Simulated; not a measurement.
**Geometry relaxation of AlH2ClO2F (part 1 of 2)**

System: AlH2ClO2F, multiplicity 2.
Method: UKS CAM-B3LYP-D4/cc-pVDZ.

The input holds or restrains some coordinates. It belongs to a series of runs on one base structure; here: pulled along the bonds that form and break, towards end B. Figures and captions count atoms from 1; the log counts them from 0 in places.

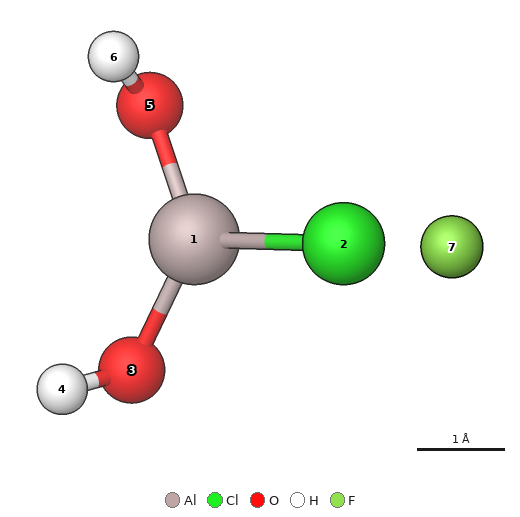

The structure as given in the input (ball-and-stick view, seen at a tilt; atoms are numbered from 1 in the order of the input). Sticks mark near contacts. Bond lengths as drawn: Al–Cl 2.48 Å, Al–O 1.78 Å and H–O 1.01 Å.

### Input file
```yaml
crystal:
  periodic: [false, false, false]
  atoms:
    - { symbol: Al, position_ang: [0.0, 0.0, 0.0] }
    - { symbol: Cl, position_ang: [0.0, 0.0, 2.48] }
    - { symbol: O, position_ang: [1.5415, 0.0, -0.89] }
    - { symbol: H, position_ang: [1.8414, -0.9519, -1.0449] }
    - { symbol: O, position_ang: [-1.5415, 0.0, -0.89] }
    - { symbol: H, position_ang: [-2.0512, -0.8467, -0.6815] }
    - { symbol: F, position_ang: [0.0, 0.0, 4.28] }
magnetization:
  spin_polarized: true
  initial_magnetization: 1
basis:
  gaussian: { orbitals: cc-pVDZ }
hamiltonian:
  xc: cam_b3lyp
  dispersion: d4
relax:
  f_tol: 0.15
  max_steps: 25
  restrain:
    - { distance: [1, 6], at: 1.5, k: 30.0 }
    - { distance: [0, 1], at: 3.43, k: 30.0 }
output:
  orbitals: {}
```

Run on 4 threads of Intel Xeon @ 2.90GHz (Ice Lake), 12 GiB of memory available, shared host.

Run as:
```bash
dft run input.yaml --threads 4 --pin off --max-ram 5120MiB --backend cpu --events-out ev --progress --plain --runs-dir out
```

### The program's output
```
The last accepted step is kept in [file] (removed where the run ends without a failure and the disk answers)
Engine: dft, x86_64-unknown-linux-gnu
Functional definition: CAM-B3LYP
  parameter alpha = 0.19
  parameter beta = 0.46
  parameter omega = 0.33/bohr
  parameter ac = 0.81
  exchange = (1 - alpha - beta)*b88_x + beta*b88_x_sr(omega) + alpha*exact_x + beta*exact_x_lr(omega)
  correlation = (1 - ac)*vwn5_c + ac*lyp_c
926 factors; integrals over basis functions are off by at most 5.7e-4 eV
277 factors; integrals over basis functions are off by at most 2.5e-6 eV
mean field evaluation 1: about -25952.1384 eV, gradient 5.0e1 eV
mean field evaluation 2: about -25938.4787 eV, gradient 7.9e1 eV
mean field evaluation 4: about -25961.5633 eV, gradient 2.3e0 eV
mean field evaluation 8: about -25961.6237 eV, gradient 1.9e-1 eV
mean field evaluation 16: about -25961.6241 eV, gradient 4.4e-4 eV
mean field -25961.62414959 eV, -954.0720900766 hartree, gradient 8.9e-5 eV, S^2 0.766028; 0 other end points of the search recorded, 0 dependent functions left out
the calculation of the forces begins
reference -25961.62426344 eV, -954.0720942605 hartree; 29, 28 occupied and 59, 60 virtual orbitals, 926 factors
relax step   1: F+E_penalty+E_count = -25961.73139344 eV  Δ(F+E_penalty+E_count) = +0.000e0 eV  max|allowed force component| = 4.464e0 eV/Å  E_restraint = 14.88750000 eV  max|allowed force component, restraints' pulls added| = 3.304e1 eV/Å  Δτ_max = 0.0000 Å  (34 SCF iters, accepted)
  distance Cl 1 - F 6 = 1.8000 Å
  distance Al 0 - Cl 1 = 2.4800 Å
these checks for a lower state are left out or cut short: starts, cluster_reference, orbital_swaps, neighbouring_geometries, increment
926 factors; integrals over basis functions are off by at most 6.5e-4 eV
277 factors; integrals over basis functions are off by at most 2.4e-6 eV
mean field -25960.95633908 eV, -954.0475484929 hartree, gradient 1.8e-5 eV, S^2 0.761033; 0 other end points of the search recorded, 0 dependent functions left out
[... from here on the field's lines of each further geometry are left out, up to the last ...]
relax step   2: F+E_penalty+E_count = -25961.06579473 eV  Δ(F+E_penalty+E_count) = +6.656e-1 eV  max|allowed force component| = 3.298e0 eV/Å  E_restraint = 5.38338140 eV  max|allowed force component, restraints' pulls added| = 1.910e1 eV/Å  Δτ_max = 0.1949 Å  (40 SCF iters, accepted)
relax step   3: F+E_penalty+E_count = -25960.30686629 eV  Δ(F+E_penalty+E_count) = +7.589e-1 eV  max|allowed force component| = 5.878e0 eV/Å  E_restraint = 0.59386427 eV  max|allowed force component, restraints' pulls added| = 4.377e0 eV/Å  Δτ_max = 0.1947 Å  (40 SCF iters, accepted)
relax step   4: F+E_penalty+E_count = -25960.66585830 eV  Δ(F+E_penalty+E_count) = -3.590e-1 eV  max|allowed force component| = 2.491e0 eV/Å  E_restraint = 0.21327718 eV  max|allowed force component, restraints' pulls added| = 1.341e0 eV/Å  Δτ_max = 0.1926 Å  (44 SCF iters, accepted)
relax step   5: F+E_penalty+E_count = -25960.75844892 eV  Δ(F+E_penalty+E_count) = -9.259e-2 eV  max|allowed force component| = 2.672e0 eV/Å  E_restraint = 0.18704106 eV  max|allowed force component, restraints' pulls added| = 9.215e-1 eV/Å  Δτ_max = 0.2000 Å  (39 SCF iters, accepted)
relax step   6: F+E_penalty+E_count = -25960.79568874 eV  Δ(F+E_penalty+E_count) = -3.724e-2 eV  max|allowed force component| = 2.278e0 eV/Å  E_restraint = 0.21822845 eV  max|allowed force component, restraints' pulls added| = 1.801e0 eV/Å  Δτ_max = 0.1903 Å  (45 SCF iters, accepted)
relax step   7: F+E_penalty+E_count = -25960.87199651 eV  Δ(F+E_penalty+E_count) = -7.631e-2 eV  max|allowed force component| = 3.229e0 eV/Å  E_restraint = 0.13501983 eV  max|allowed force component, restraints' pulls added| = 2.158e-1 eV/Å  Δτ_max = 0.2000 Å  (42 SCF iters, accepted)
relax step   8: F+E_penalty+E_count = -25960.87375667 eV  Δ(F+E_penalty+E_count) = -1.760e-3 eV  max|allowed force component| = 3.193e0 eV/Å  E_restraint = 0.13653431 eV  max|allowed force component, restraints' pulls added| = 5.501e-1 eV/Å  Δτ_max = 0.0664 Å  (36 SCF iters, accepted)
relax step   9: F+E_penalty+E_count = -25960.94734486 eV  Δ(F+E_penalty+E_count) = -7.359e-2 eV  max|allowed force component| = 1.836e0 eV/Å  E_restraint = 0.27352092 eV  max|allowed force component, restraints' pulls added| = 2.450e0 eV/Å  Δτ_max = 0.1951 Å  (44 SCF iters, rejected (line search))
relax step  10: F+E_penalty+E_count = -25960.89440442 eV  Δ(F+E_penalty+E_count) = -2.065e-2 eV  max|allowed force component| = 3.110e0 eV/Å  E_restraint = 0.14031217 eV  max|allowed force component, restraints' pulls added| = 1.380e-1 eV/Å  Δτ_max = 0.0975 Å  (37 SCF iters, accepted)
relax step  11: F+E_penalty+E_count = -25960.90252123 eV  Δ(F+E_penalty+E_count) = -8.117e-3 eV  max|allowed force component| = 3.041e0 eV/Å  E_restraint = 0.14346792 eV  max|allowed force component, restraints' pulls added| = 7.200e-1 eV/Å  Δτ_max = 0.0975 Å  (37 SCF iters, accepted)
relax step  12: F+E_penalty+E_count = -25960.94334928 eV  Δ(F+E_penalty+E_count) = -4.083e-2 eV  max|allowed force component| = 3.136e0 eV/Å  E_restraint = 0.13520361 eV  max|allowed force component, restraints' pulls added| = 1.882e-1 eV/Å  Δτ_max = 0.1500 Å  (37 SCF iters, accepted)
relax step  13: F+E_penalty+E_count = -25960.95238838 eV  Δ(F+E_penalty+E_count) = -9.039e-3 eV  max|allowed force component| = 3.068e0 eV/Å  E_restraint = 0.13716723 eV  max|allowed force component, restraints' pulls added| = 1.741e-1 eV/Å  Δτ_max = 0.2000 Å  (41 SCF iters, accepted)
relax step  14: F+E_penalty+E_count = -25960.96838541 eV  Δ(F+E_penalty+E_count) = -1.600e-2 eV  max|allowed force component| = 3.072e0 eV/Å  E_restraint = 0.13756205 eV  max|allowed force component, restraints' pulls added| = 4.280e-2 eV/Å  Δτ_max = 0.2000 Å  (36 SCF iters, accepted)
relax step  15: F+E_penalty+E_count = -25960.99996343 eV  Δ(F+E_penalty+E_count) = -3.158e-2 eV  max|allowed force component| = 2.380e0 eV/Å  E_restraint = 0.19470905 eV  max|allowed force component, restraints' pulls added| = 1.197e0 eV/Å  Δτ_max = 0.1579 Å  (38 SCF iters, rejected (line search))
relax step  16: F+E_penalty+E_count = -25960.98595987 eV  Δ(F+E_penalty+E_count) = -1.757e-2 eV  max|allowed force component| = 2.844e0 eV/Å  E_restraint = 0.15625981 eV  max|allowed force component, restraints' pulls added| = 4.100e-1 eV/Å  Δτ_max = 0.0773 Å  (37 SCF iters, rejected (line search))
the calculation of the forces begins
reference -25960.87523548 eV, -954.0445679906 hartree; 29, 28 occupied and 59, 60 virtual orbitals, 926 factors
relax step  17: F+E_penalty+E_count = -25960.97499769 eV  Δ(F+E_penalty+E_count) = -6.612e-3 eV  max|allowed force component| = 3.017e0 eV/Å  E_restraint = 0.14282022 eV  max|allowed force component, restraints' pulls added| = 1.295e-1 eV/Å  Δτ_max = 0.0367 Å  (38 SCF iters, accepted)
  distance Cl 1 - F 6 = 1.5972 Å
  distance Al 0 - Cl 1 = 3.4217 Å
926 factors; integrals over basis functions are off by at most 8.3e-4 eV
277 factors; integrals over basis functions are off by at most 2.5e-6 eV
mean field evaluation 160: about -25960.8751 eV, gradient 4.6e-5 eV
```

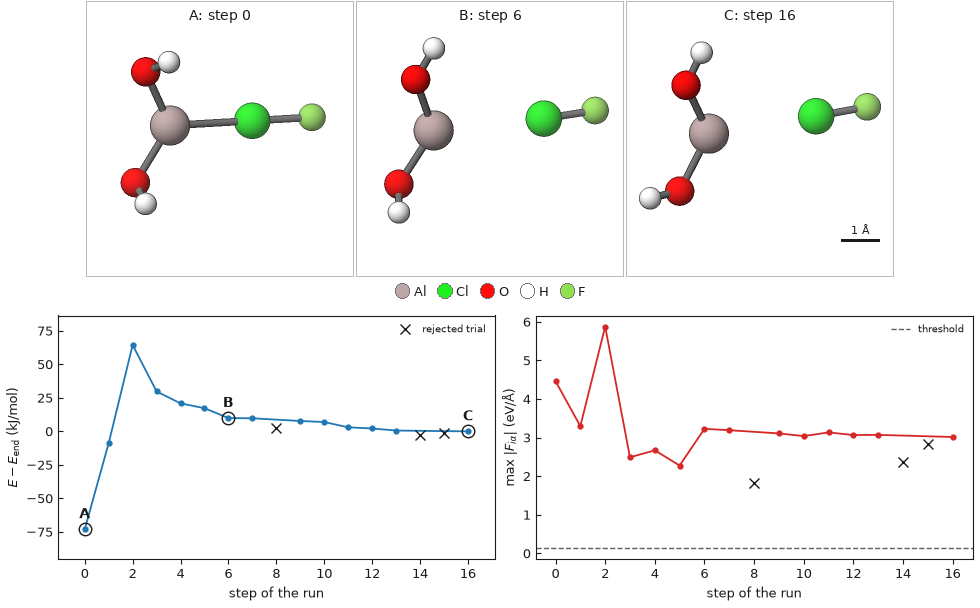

Frames of the restrained relaxation (ball-and-stick view, seen at a tilt) above the curves, on which the letters mark them (the first geometry is step 0 here and step 1 in the log).

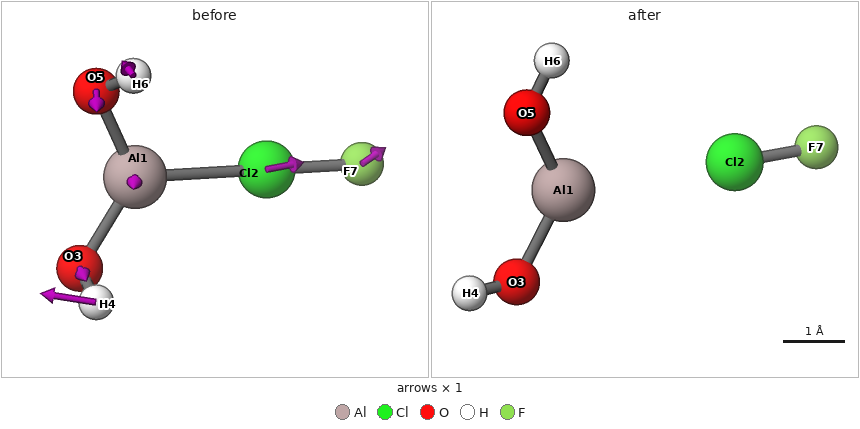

Before (left) and after (right) the restrained relaxation, at one scale (ball-and-stick view, seen at a tilt). The pink arrows give the displacements, at true length. The energy rises by 73.0 kJ/mol in 16 geometry steps. The largest force component goes from 4.5 to 3 eV/Å. The line search rejected the trial steps at points 8, 14, 15 (counted from 0) and went back. H4 moves most after the best rigid fit: 0.96 Å. By element the largest moves are H 0.96 Å, Cl 0.75 Å, F 0.59 Å, O 0.56 Å, Al 0.37 Å. Among the contacts that change: Al1–Cl2 2.480 → 3.422 Å, Cl2–F7 1.800 → 1.597 Å, Al1–O3 1.780 → 1.718 Å, O3–H4 1.010 → 0.964 Å. Bonds break: Al1–Cl2 (2.48 → 3.42 Å). Among the angles that change: Al1–O3–H4 109.5° → 122.3°. (Atoms are counted from 1 in the order of the input.)

```
mean field -25960.87511784 eV, -954.0445636674 hartree, gradient 1.7e-5 eV, S^2 0.752386; 1 other end points of the search recorded, 0 dependent functions left out
the calculation of the forces begins
reference -25960.87523548 eV, -954.0445679906 hartree; 29, 28 occupied and 59, 60 virtual orbitals, 926 factors
Total energy: -25960.97511533 eV, -954.0482385076 hartree
Atom 0 at     0.128394    -0.294306    -0.176530 Å, force     0.011692     0.026637     0.201350 eV/Å
Atom 1 at    -0.069049     0.031516     3.223915 Å, force     0.263940    -0.206602    -3.016653 eV/Å
Atom 2 at     1.672189    -0.349573    -0.927480 Å, force    -0.027447     0.003336     0.091186 eV/Å
Atom 3 at     1.779538    -0.476794    -1.876690 Å, force     0.010074    -0.007415    -0.081316 eV/Å
Atom 4 at    -1.317934    -0.444920    -1.102626 Å, force     0.002764     0.010273     0.028212 eV/Å
Atom 5 at    -2.191957    -0.397522    -0.698570 Å, force    -0.010760    -0.009877    -0.018635 eV/Å
Atom 6 at    -0.210982     0.132998     4.811582 Å, force    -0.250263     0.183649     2.795858 eV/Å
Dipole moment:    -0.240517    -0.034748    -0.385538 e Å
```

### Trajectory as extended XYZ (Å, eV, eV/Å), 17 frames, from step=1 to step=17
```
7
Properties=species:S:1:pos:R:3:forces:R:3 step=1 energy=-25961.73139
Al    0.0000    0.0000    0.0000    0.0593   0.1953   0.0268
Cl    0.0000    0.0000    2.4800   -0.0097  -0.0164  -4.4638
O     1.5415    0.0000   -0.8900   -0.7349  -1.8322   0.7010
H     1.8414   -0.9519   -1.0449   -0.2996   1.7750   0.1620
O    -1.5415    0.0000   -0.8900    0.3962  -1.7783   1.3076
H    -2.0512   -0.8467   -0.6815    0.5894   1.6572  -0.4007
F     0.0000    0.0000    4.2800   -0.0009  -0.0008   2.6671
7
Properties=species:S:1:pos:R:3:forces:R:3 step=2 energy=-25961.06579
Al   -0.0004    0.0029   -0.1949   -0.0555   0.3182   1.1389
Cl   -0.0002   -0.0003    2.6616   -0.0036  -0.0034  -3.2976
O     1.5645   -0.0093   -0.9094    0.0560  -0.9831  -0.1442
H     1.8450   -0.9443   -1.0466    0.1774   0.8203  -0.0681
O    -1.5671   -0.0092   -0.9095   -0.2433  -1.0341   0.1438
H    -2.0516   -0.8385   -0.6822    0.0705   0.8875  -0.2477
F     0.0000    0.0000    4.3347   -0.0015  -0.0054   2.4751
```

Run time: the CAM-B3LYP-D4/cc-pVDZ relaxation behind this (7 atoms in its input) took 44 s on 4 threads of Intel Xeon Platinum 8375C (Ice Lake). The machine was shared, so the time is rough. The program was a development build.
